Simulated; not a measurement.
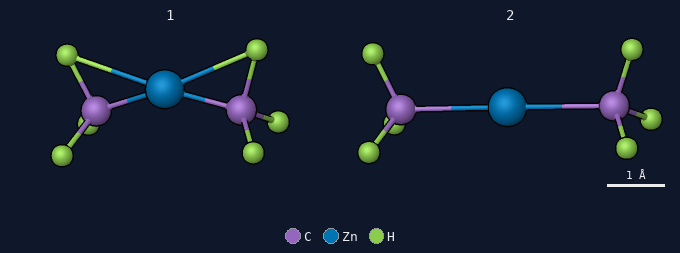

Two geometries of C2H6Zn (coarse preliminary run), drawn at one scale. One is the start of a relaxation, the other its converged end. A ball-and-stick model, seen at a tilt.

The calculation used RKS PBE-D4/def2-SVP. Set-up: force threshold 0.03 eV/Å; at most 200 steps.

Which of the two is the end point?

Answer. Structure 2 is the relaxed one. The start comes from a force field. The atom that moves furthest after the best rigid fit is an H atom (0.65 Å). By element the largest moves are H 0.65 Å, C 0.63 Å, Zn 0.41 Å. Among the contacts that change: H–Zn 1.818 → 2.575 Å, H–Zn 1.891 → 2.575 Å, C–Zn 1.396 → 1.947 Å, C–Zn 1.425 → 1.948 Å. Among the angles between lasting bonds that change: C–Zn–C 139.0° → 179.3°, Zn–C–H 89.7° → 111.8°, Zn–C–H 128.7° → 111.2°. The energy falls by 12.360 eV in 6 geometry steps. The largest force component goes from 22 to 0.0073 eV/Å.

Time and hardware: the run behind this (9 atoms in its input) took 5.5 s of wall time on 4 threads (processor not recorded). The program was a development build.
